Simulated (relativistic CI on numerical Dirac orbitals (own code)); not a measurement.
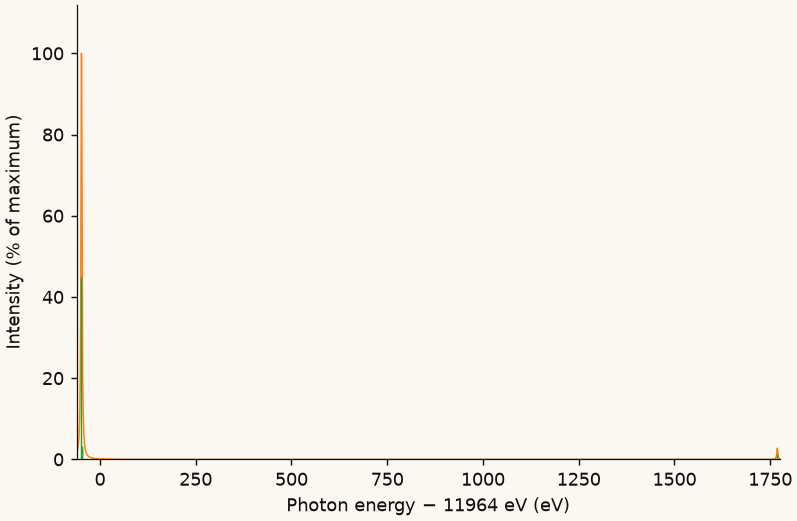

L₂,₃ X-ray absorption of Au³⁺ (gold, Z = 79), [Xe] 4f¹⁴ 5d⁸, in a field of Td symmetry with 10Dq = −7,050 cm⁻¹. Sticks are the strongest transitions, on a scale of their own. Multiplet model: relativistic Dirac–Coulomb–Breit theory, one configuration a step, Slater integrals scaled by 0.7, 300 K, Voigt broadening (Lorentzian 3 eV, Gaussian 1 eV full widths), computed with a radial Dirac CI code.

Describe the spectrum.

Answer. The main maxima lie at 11915.7 eV (100), heights in % of the largest; the centroid is at 11963.5 eV. The lower edge holds 0.97 of the intensity (branching ratio, edges parted at 12825 eV), and the core spin-orbit splitting of the orbitals is 1850 eV. The ground state has S = 0.97.

Caveat: free-ion energies, so absolute edge positions are off by a few eV from solids.
